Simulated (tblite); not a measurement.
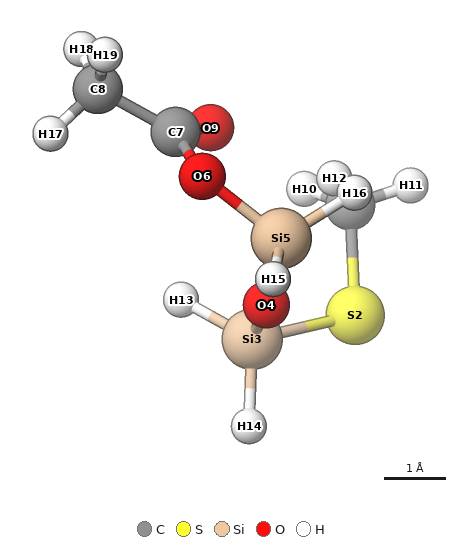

The input geometry (ball-and-stick view, seen at a tilt; atoms are numbered from 1 in the order of the input).

# Geometry relaxation, with input and output: C3H10O3SSi2

System: C3H10O3SSi2, SMILES CS[SiH2]O[SiH2]OC(C)=O.
Method: GFN2-xTB geometry optimisation, gas phase (tblite 0.8.0).

### Input
```
{"job": {"xc": "GFN2-xTB", "basis": "xTB", "kind": "relax"}, "charge": 0, "multiplicity": 1}
C     -2.673200     0.494900     0.897200
S     -3.259700    -0.908000    -0.118100
Si    -1.417700    -1.872100    -0.586900
O     -0.527400    -0.945600    -1.586300
Si     0.322900     0.337400    -2.056300
O      1.676800     0.482500    -1.104200
C      1.662300     0.613800     0.216100
C      3.039200     0.569000     0.817900
O      0.644500     0.747300     0.842300
H     -2.458700     0.135100     1.920200
H     -3.494300     1.225600     0.910800
H     -1.763000     0.932600     0.451000
H     -0.645400    -2.099100     0.625300
H     -1.762100    -3.033500    -1.381100
H      0.940800     0.003000    -3.321900
H     -0.489900     1.538400    -1.951600
H      3.465400    -0.418600     0.652400
H      2.987100     0.774700     1.882800
H      3.675600     1.297600     0.321400
```

The first line tells a small driver script what to run in tblite; the rest is the geometry in Å.

Machine: 1 CPU thread, shared host.

Command:
```bash
OMP_NUM_THREADS=1 python <driver script> task.json out
```

### The program's output
```
step      E/eV     max force
  0    -833.48256    0.647
  1    -833.49519    0.308
  2    -833.49924    0.159
  3    -833.49964    0.098
  4    -833.49993    0.049
  5    -833.49998    0.042
  6    -833.50005    0.020
  7    -833.50008    0.011
  8    -833.50009    0.012
  9    -833.50012    0.016
 10    -833.50013    0.011
 11    -833.50014    0.007
 12    -833.50015    0.010
 13    -833.50016    0.017
 14    -833.50019    0.023
 15    -833.50022    0.022
 16    -833.50026    0.020
 17    -833.50031    0.023
 18    -833.50037    0.027
 19    -833.50045    0.044
 20    -833.50055    0.057
 21    -833.50070    0.062
 22    -833.50091    0.061
 23    -833.50120    0.048
 24    -833.50149    0.034
 25    -833.50167    0.025
 26    -833.50176    0.018
 27    -833.50182    0.020
 28    -833.50187    0.019
 29    -833.50192    0.019
 30    -833.50196    0.013
 31    -833.50200    0.012
 32    -833.50202    0.012
 33    -833.50205    0.014
 34    -833.50207    0.015
 35    -833.50210    0.012
 36    -833.50212    0.010
 37    -833.50214    0.014
 38    -833.50218    0.016
 39    -833.50222    0.017
 40    -833.50229    0.022
 41    -833.50237    0.024
 42    -833.50243    0.018
 43    -833.50247    0.018
 44    -833.50252    0.020
 45    -833.50259    0.022
 46    -833.50270    0.026
 47    -833.50285    0.031
 48    -833.50302    0.035
 49    -833.50318    0.037
 50    -833.50331    0.033
 51    -833.50342    0.030
 52    -833.50351    0.023
 53    -833.50361    0.017
 54    -833.50367    0.020
 55    -833.50373    0.018
 56    -833.50376    0.014
 57    -833.50379    0.011
 58    -833.50381    0.010
 59    -833.50383    0.009
 60    -833.50384    0.009
 61    -833.50385    0.010
 62    -833.50386    0.011
 63    -833.50388    0.009
 64    -833.50389    0.009
 65    -833.50390    0.008
 66    -833.50391    0.008
 67    -833.50393    0.011
 68    -833.50395    0.010
 69    -833.50397    0.009
 70    -833.50399    0.009
 71    -833.50400    0.010
 72    -833.50402    0.011
 73    -833.50405    0.011
 74    -833.50409    0.011
 75    -833.50412    0.012
 76    -833.50414    0.010
 77    -833.50416    0.008
 78    -833.50416    0.007
 79    -833.50417    0.006
 80    -833.50417    0.005
 81    -833.50418    0.007
 82    -833.50418    0.009
 83    -833.50419    0.007
 84    -833.50420    0.006
 85    -833.50420    0.005
 86    -833.50421    0.004
 87    -833.50421    0.005
 88    -833.50421    0.008
 89    -833.50422    0.008
 90    -833.50423    0.005
 91    -833.50423    0.006
 92    -833.50423    0.005
 93    -833.50424    0.007
 94    -833.50424    0.007
 95    -833.50424    0.005
 96    -833.50425    0.007
 97    -833.50426    0.006
 98    -833.50426    0.009
 99    -833.50427    0.009
100    -833.50428    0.008
101    -833.50429    0.007
102    -833.50429    0.004
103    -833.50429    0.006
104    -833.50430    0.005
105    -833.50430    0.004
106    -833.50430    0.004
```

### Trajectory as extended XYZ (Å, eV, eV/Å), 12 frames, from step=0 to step=106
```
19
Properties=species:S:1:pos:R:3:forces:R:3 step=0 energy=-833.48256
C    -2.6732    0.4949    0.8972    0.2030   0.2180   0.2270
S    -3.2597   -0.9080   -0.1181    0.0480   0.0400   0.0290
Si   -1.4177   -1.8721   -0.5869   -0.0060  -0.0030  -0.0060
O    -0.5274   -0.9456   -1.5863    0.0050  -0.0010   0.0060
Si    0.3229    0.3374   -2.0563   -0.0060  -0.0020   0.0010
O     1.6768    0.4825   -1.1042    0.0010   0.0000   0.0100
C     1.6623    0.6138    0.2161    0.0040   0.0000  -0.0110
C     3.0392    0.5690    0.8179   -0.0030   0.0010  -0.0010
O     0.6445    0.7473    0.8423    0.0080   0.0040   0.0000
H    -2.4587    0.1351    1.9202   -0.1240   0.2470  -0.5800
H    -3.4943    1.2256    0.9108    0.4030  -0.2730   0.0440
H    -1.7630    0.9326    0.4510   -0.5320  -0.2280   0.2890
H    -0.6454   -2.0991    0.6253   -0.0020   0.0020  -0.0010
H    -1.7621   -3.0335   -1.3811    0.0010  -0.0030  -0.0030
H     0.9408    0.0030   -3.3219    0.0010  -0.0010   0.0000
H    -0.4899    1.5384   -1.9516    0.0020  -0.0020  -0.0020
H     3.4654   -0.4186    0.6524   -0.0010   0.0040  -0.0010
H     2.9871    0.7747    1.8828    0.0000  -0.0010  -0.0020
H     3.6756    1.2976    0.3214   -0.0030  -0.0010   0.0020
19
Properties=species:S:1:pos:R:3:forces:R:3 step=9 energy=-833.50012
C    -2.6740    0.4948    0.8981   -0.0040  -0.0060  -0.0030
S    -3.2580   -0.9070   -0.1187    0.0070   0.0140   0.0040
Si   -1.4169   -1.8730   -0.5873   -0.0060   0.0030   0.0010
O    -0.5254   -0.9465   -1.5856    0.0020  -0.0040   0.0030
Si    0.3231    0.3372   -2.0564    0.0010  -0.0030   0.0000
O     1.6770    0.4825   -1.1042    0.0010   0.0010  -0.0010
C     1.6626    0.6143    0.2158    0.0090   0.0010  -0.0050
C     3.0393    0.5691    0.8177    0.0000   0.0010   0.0000
O     0.6451    0.7487    0.8421   -0.0070   0.0040   0.0040
H    -2.4638    0.1440    1.9033   -0.0040  -0.0070   0.0000
H    -3.4772    1.2235    0.9183   -0.0010   0.0000   0.0000
H    -1.7800    0.9261    0.4623    0.0010  -0.0040   0.0010
H    -0.6454   -2.0994    0.6256   -0.0030  -0.0010  -0.0020
H    -1.7624   -3.0341   -1.3817    0.0010   0.0010   0.0000
H     0.9411    0.0025   -3.3219    0.0010  -0.0010  -0.0010
H    -0.4897    1.5379   -1.9519    0.0000  -0.0020  -0.0010
H     3.4655   -0.4182    0.6518    0.0010   0.0010  -0.0020
H     2.9870    0.7745    1.8826    0.0010   0.0000   0.0000
H     3.6754    1.2980    0.3215    0.0000   0.0010   0.0000
19
Properties=species:S:1:pos:R:3:forces:R:3 step=19 energy=-833.50045
C    -2.6765    0.4913    0.9031   -0.0070  -0.0050  -0.0050
S    -3.2643   -0.8919   -0.1374    0.0410   0.0090   0.0120
Si   -1.4238   -1.8695   -0.5875    0.0020  -0.0100  -0.0050
O    -0.5133   -0.9551   -1.5794   -0.0080   0.0030  -0.0020
Si    0.3273    0.3311   -2.0569    0.0010   0.0030  -0.0020
O     1.6812    0.4851   -1.1066    0.0050  -0.0030   0.0010
C     1.6652    0.6219    0.2128    0.0160  -0.0010  -0.0070
C     3.0412    0.5722    0.8160    0.0010   0.0020   0.0000
O     0.6475    0.7639    0.8369   -0.0110   0.0040   0.0080
H    -2.4792    0.1258    1.9057   -0.0030  -0.0090  -0.0020
H    -3.4727    1.2273    0.9261   -0.0050   0.0040  -0.0020
H    -1.7748    0.9198    0.4805    0.0010  -0.0030   0.0050
H    -0.6569   -2.1025    0.6270   -0.0170   0.0080   0.0110
H    -1.7660   -3.0309   -1.3817   -0.0120  -0.0100  -0.0090
H     0.9446   -0.0028   -3.3226    0.0040  -0.0060  -0.0050
H    -0.4903    1.5279   -1.9555   -0.0080   0.0100   0.0000
H     3.4674   -0.4142    0.6446   -0.0010   0.0010  -0.0020
H     2.9889    0.7719    1.8820   -0.0020   0.0010   0.0010
H     3.6776    1.3036    0.3240    0.0020   0.0020   0.0010
19
Properties=species:S:1:pos:R:3:forces:R:3 step=28 energy=-833.50187
C    -2.6827    0.4753    0.9282   -0.0010  -0.0090  -0.0020
S    -3.2619   -0.8249   -0.2192    0.0060   0.0110   0.0140
Si   -1.4422   -1.8678   -0.5986   -0.0140   0.0020   0.0020
O    -0.4670   -0.9869   -1.5574    0.0000  -0.0150  -0.0100
Si    0.3440    0.3087   -2.0618    0.0020   0.0020   0.0010
O     1.6990    0.4915   -1.1184    0.0080  -0.0040   0.0060
C     1.6801    0.6570    0.1976    0.0050  -0.0030   0.0000
C     3.0516    0.5884    0.8087    0.0010   0.0010  -0.0040
O     0.6623    0.8350    0.8126   -0.0090   0.0010   0.0090
H    -2.5534    0.0426    1.9152   -0.0010   0.0080   0.0000
H    -3.4547    1.2367    0.9548    0.0000  -0.0010  -0.0020
H    -1.7463    0.8959    0.5789    0.0010  -0.0080   0.0060
H    -0.7350   -2.1062    0.6503   -0.0010  -0.0010   0.0060
H    -1.7992   -3.0254   -1.3921    0.0050  -0.0040  -0.0120
H     0.9623   -0.0346   -3.3245    0.0020  -0.0050  -0.0070
H    -0.4974    1.4892   -1.9733   -0.0030   0.0170  -0.0030
H     3.4766   -0.3935    0.6116    0.0070   0.0000   0.0040
H     2.9955    0.7620    1.8792   -0.0090   0.0030  -0.0070
H     3.6915    1.3318    0.3394    0.0030   0.0040   0.0000
19
Properties=species:S:1:pos:R:3:forces:R:3 step=38 energy=-833.50218
C    -2.6829    0.4738    0.9335    0.0090   0.0000   0.0010
S    -3.2622   -0.8191   -0.2211    0.0030  -0.0050   0.0010
Si   -1.4459   -1.8680   -0.6024   -0.0050  -0.0020   0.0030
O    -0.4652   -0.9930   -1.5619   -0.0080   0.0020   0.0030
Si    0.3442    0.3052   -2.0632    0.0050  -0.0020   0.0020
O     1.6985    0.4872   -1.1186    0.0110  -0.0040   0.0050
C     1.6815    0.6579    0.1965   -0.0060   0.0000   0.0060
C     3.0529    0.5917    0.8081    0.0000   0.0010  -0.0020
O     0.6649    0.8397    0.8128   -0.0060  -0.0030  -0.0050
H    -2.5619    0.0397    1.9211   -0.0160   0.0020   0.0010
H    -3.4504    1.2402    0.9546    0.0080  -0.0030   0.0050
H    -1.7407    0.8884    0.5929    0.0040   0.0020  -0.0040
H    -0.7456   -2.1067    0.6510    0.0010  -0.0010  -0.0090
H    -1.7989   -3.0244   -1.4003   -0.0030   0.0040   0.0020
H     0.9624   -0.0398   -3.3254    0.0060  -0.0030  -0.0100
H    -0.4935    1.4888   -1.9773   -0.0060   0.0060   0.0010
H     3.4818   -0.3887    0.6118    0.0010   0.0000   0.0040
H     2.9920    0.7650    1.8784    0.0050   0.0020  -0.0060
H     3.6921    1.3370    0.3408   -0.0010   0.0050   0.0020
19
Properties=species:S:1:pos:R:3:forces:R:3 step=48 energy=-833.50302
C    -2.6780    0.4679    0.9523    0.0000  -0.0060   0.0110
S    -3.2685   -0.8060   -0.2197    0.0120   0.0030  -0.0010
Si   -1.4622   -1.8670   -0.6164   -0.0010   0.0000   0.0030
O    -0.4777   -0.9928   -1.5724   -0.0070  -0.0040   0.0020
Si    0.3523    0.2932   -2.0705    0.0130  -0.0090   0.0170
O     1.7053    0.4564   -1.1182    0.0200   0.0140  -0.0030
C     1.6837    0.6527    0.1933   -0.0100   0.0010  -0.0020
C     3.0545    0.6104    0.8112   -0.0190  -0.0010  -0.0200
O     0.6622    0.8405    0.8001    0.0130   0.0010   0.0210
H    -2.6102    0.0303    1.9435    0.0040  -0.0040  -0.0030
H    -3.4179    1.2613    0.9509    0.0130   0.0020  -0.0130
H    -1.7097    0.8473    0.6441   -0.0200  -0.0050   0.0010
H    -0.7608   -2.1190    0.6339    0.0010  -0.0030  -0.0100
H    -1.8204   -3.0148   -1.4247   -0.0130   0.0050   0.0100
H     0.9727   -0.0614   -3.3296    0.0030   0.0030   0.0020
H    -0.4744    1.4853   -1.9877    0.0100   0.0020   0.0010
H     3.5006   -0.3633    0.6183   -0.0020   0.0130   0.0100
H     2.9907    0.7881    1.8813   -0.0100  -0.0050  -0.0330
H     3.6811    1.3658    0.3415   -0.0070  -0.0070   0.0090
19
Properties=species:S:1:pos:R:3:forces:R:3 step=57 energy=-833.50379
C    -2.6757    0.4575    0.9741    0.0020   0.0030   0.0030
S    -3.2713   -0.7817   -0.2313   -0.0040  -0.0050  -0.0020
Si   -1.4800   -1.8655   -0.6294    0.0040  -0.0050  -0.0010
O    -0.4809   -0.9992   -1.5776    0.0030  -0.0070   0.0030
Si    0.3642    0.2772   -2.0747   -0.0020  -0.0040  -0.0020
O     1.7155    0.4379   -1.1204    0.0010   0.0060  -0.0030
C     1.6874    0.6546    0.1868   -0.0050   0.0020   0.0030
C     3.0555    0.6305    0.8086   -0.0050   0.0030   0.0020
O     0.6640    0.8486    0.7887    0.0080  -0.0060   0.0020
H    -2.6659    0.0090    1.9626   -0.0010   0.0030   0.0020
H    -3.3795    1.2824    0.9489   -0.0010   0.0010   0.0020
H    -1.6821    0.7992    0.7068    0.0040   0.0020  -0.0010
H    -0.7803   -2.1357    0.6180   -0.0050  -0.0020  -0.0080
H    -1.8600   -3.0032   -1.4419   -0.0020   0.0040   0.0030
H     0.9891   -0.0849   -3.3288    0.0030  -0.0040  -0.0100
H    -0.4489    1.4784   -1.9982   -0.0040   0.0060   0.0010
H     3.5190   -0.3354    0.6193   -0.0040   0.0090   0.0010
H     2.9816    0.8084    1.8772    0.0070   0.0000  -0.0010
H     3.6714    1.3967    0.3425    0.0010  -0.0060   0.0060
19
Properties=species:S:1:pos:R:3:forces:R:3 step=67 energy=-833.50393
C    -2.6745    0.4581    0.9757    0.0040   0.0060   0.0030
S    -3.2707   -0.7812   -0.2294   -0.0030  -0.0010  -0.0060
Si   -1.4811   -1.8658   -0.6317    0.0060  -0.0070   0.0010
O    -0.4771   -1.0021   -1.5778   -0.0020  -0.0010   0.0040
Si    0.3654    0.2758   -2.0766   -0.0020  -0.0020   0.0050
O     1.7152    0.4442   -1.1210    0.0000   0.0000   0.0030
C     1.6867    0.6555    0.1875   -0.0010   0.0020   0.0040
C     3.0552    0.6336    0.8092   -0.0010  -0.0010   0.0000
O     0.6629    0.8414    0.7913    0.0090  -0.0050  -0.0040
H    -2.6677    0.0107    1.9649   -0.0010   0.0040  -0.0030
H    -3.3764    1.2847    0.9480    0.0010  -0.0020   0.0040
H    -1.6796    0.7971    0.7098    0.0010   0.0000   0.0010
H    -0.7817   -2.1410    0.6145   -0.0010  -0.0010  -0.0040
H    -1.8673   -3.0019   -1.4437    0.0020   0.0070  -0.0020
H     0.9893   -0.0884   -3.3311    0.0030   0.0000   0.0010
H    -0.4484    1.4769   -2.0004   -0.0060   0.0000  -0.0040
H     3.5178   -0.3326    0.6201    0.0000   0.0050   0.0010
H     2.9825    0.8110    1.8781   -0.0020   0.0000  -0.0040
H     3.6726    1.3989    0.3438   -0.0060  -0.0050  -0.0010
19
Properties=species:S:1:pos:R:3:forces:R:3 step=77 energy=-833.50416
C    -2.6689    0.4595    0.9836    0.0020   0.0070   0.0030
S    -3.2661   -0.7671   -0.2341   -0.0020  -0.0020  -0.0010
Si   -1.4867   -1.8688   -0.6368    0.0030   0.0000  -0.0010
O    -0.4672   -1.0099   -1.5703    0.0010   0.0010  -0.0020
Si    0.3676    0.2691   -2.0782    0.0010   0.0010   0.0020
O     1.7148    0.4547   -1.1219   -0.0020  -0.0010   0.0040
C     1.6860    0.6552    0.1881   -0.0010   0.0020   0.0030
C     3.0548    0.6431    0.8092   -0.0010   0.0000  -0.0020
O     0.6614    0.8249    0.7951    0.0000  -0.0010  -0.0010
H    -2.6826    0.0098    1.9716    0.0020  -0.0040  -0.0020
H    -3.3590    1.2956    0.9495   -0.0010   0.0020   0.0000
H    -1.6660    0.7863    0.7330    0.0030  -0.0030  -0.0030
H    -0.7916   -2.1623    0.6073   -0.0060  -0.0040   0.0000
H    -1.8855   -2.9900   -1.4633    0.0020   0.0020   0.0040
H     0.9980   -0.1011   -3.3279    0.0010   0.0000   0.0010
H    -0.4572    1.4636   -2.0158    0.0010   0.0010   0.0010
H     3.5237   -0.3205    0.6224   -0.0010   0.0010   0.0000
H     2.9803    0.8218    1.8778    0.0010   0.0000  -0.0040
H     3.6675    1.4109    0.3421   -0.0030   0.0000  -0.0010
19
Properties=species:S:1:pos:R:3:forces:R:3 step=86 energy=-833.50421
C    -2.6665    0.4607    0.9831    0.0020   0.0030   0.0020
S    -3.2654   -0.7666   -0.2333   -0.0010   0.0030  -0.0020
Si   -1.4867   -1.8689   -0.6372   -0.0030  -0.0030   0.0000
O    -0.4663   -1.0100   -1.5699   -0.0010  -0.0010   0.0020
Si    0.3675    0.2694   -2.0781   -0.0020  -0.0010   0.0010
O     1.7131    0.4566   -1.1205   -0.0020   0.0000   0.0010
C     1.6843    0.6539    0.1901    0.0000   0.0010   0.0010
C     3.0539    0.6444    0.8089    0.0000   0.0010   0.0000
O     0.6598    0.8191    0.7984    0.0000  -0.0010  -0.0010
H    -2.6800    0.0109    1.9710    0.0010  -0.0010   0.0000
H    -3.3559    1.2975    0.9489    0.0010  -0.0010   0.0000
H    -1.6632    0.7860    0.7319    0.0000  -0.0030  -0.0030
H    -0.7951   -2.1686    0.6073    0.0010   0.0020  -0.0010
H    -1.8867   -2.9883   -1.4651    0.0000  -0.0020  -0.0020
H     1.0002   -0.1017   -3.3264   -0.0010   0.0010   0.0000
H    -0.4585    1.4632   -2.0169    0.0020   0.0000   0.0000
H     3.5233   -0.3191    0.6226    0.0000   0.0010   0.0000
H     2.9810    0.8244    1.8772    0.0020   0.0010   0.0000
H     3.6644    1.4123    0.3392    0.0000   0.0000   0.0000
19
Properties=species:S:1:pos:R:3:forces:R:3 step=96 energy=-833.50425
C    -2.6634    0.4604    0.9820    0.0030   0.0030   0.0050
S    -3.2659   -0.7617   -0.2379    0.0000   0.0000   0.0000
Si   -1.4904   -1.8707   -0.6388   -0.0020   0.0010   0.0010
O    -0.4652   -1.0125   -1.5668   -0.0010  -0.0010  -0.0030
Si    0.3668    0.2675   -2.0763   -0.0010   0.0010  -0.0020
O     1.7113    0.4580   -1.1183    0.0010   0.0000   0.0010
C     1.6832    0.6543    0.1924    0.0010   0.0000   0.0010
C     3.0540    0.6473    0.8086    0.0020   0.0000   0.0020
O     0.6590    0.8163    0.8020    0.0030   0.0000   0.0000
H    -2.6779    0.0082    1.9689    0.0000  -0.0030  -0.0020
H    -3.3503    1.2995    0.9509    0.0030  -0.0030  -0.0040
H    -1.6589    0.7830    0.7319   -0.0050   0.0000  -0.0030
H    -0.8018   -2.1717    0.6071   -0.0010   0.0000   0.0000
H    -1.8900   -2.9893   -1.4683   -0.0010   0.0030   0.0010
H     1.0009   -0.1028   -3.3241   -0.0010  -0.0020  -0.0010
H    -0.4588    1.4616   -2.0177   -0.0030   0.0000   0.0020
H     3.5237   -0.3159    0.6217    0.0030   0.0010   0.0000
H     2.9841    0.8277    1.8769   -0.0010   0.0010   0.0020
H     3.6627    1.4155    0.3370    0.0000  -0.0010   0.0000
19
Properties=species:S:1:pos:R:3:forces:R:3 step=106 energy=-833.50430
C    -2.6583    0.4593    0.9803    0.0000   0.0020   0.0010
S    -3.2679   -0.7558   -0.2430    0.0010  -0.0010   0.0020
Si   -1.4965   -1.8718   -0.6416   -0.0020  -0.0010   0.0000
O    -0.4663   -1.0158   -1.5660    0.0000  -0.0010   0.0010
Si    0.3654    0.2650   -2.0740    0.0000   0.0000   0.0000
O     1.7088    0.4580   -1.1149    0.0030  -0.0020  -0.0010
C     1.6837    0.6539    0.1960    0.0000   0.0010   0.0000
C     3.0560    0.6526    0.8091    0.0010   0.0000   0.0000
O     0.6606    0.8119    0.8086    0.0010   0.0000   0.0000
H    -2.6748    0.0038    1.9656    0.0010   0.0000  -0.0020
H    -3.3403    1.3022    0.9516   -0.0010   0.0000   0.0000
H    -1.6524    0.7772    0.7300   -0.0030   0.0000   0.0000
H    -0.8111   -2.1764    0.6051   -0.0010  -0.0010   0.0000
H    -1.8989   -2.9873   -1.4736   -0.0010  -0.0010  -0.0010
H     1.0001   -0.1072   -3.3208    0.0010   0.0020  -0.0010
H    -0.4622    1.4579   -2.0166   -0.0010   0.0000   0.0020
H     3.5289   -0.3093    0.6236    0.0000  -0.0010   0.0000
H     2.9873    0.8351    1.8772    0.0000   0.0010   0.0000
H     3.6612    1.4216    0.3346    0.0000   0.0010  -0.0010
```

### Key numbers

- outcome: converged
- total energy: −833.5043 eV
- wall time: 0.93 s
- peak memory: 0.21 GiB

Hardware used: one thread of Arm Neoverse V1. The machine was shared with other jobs.
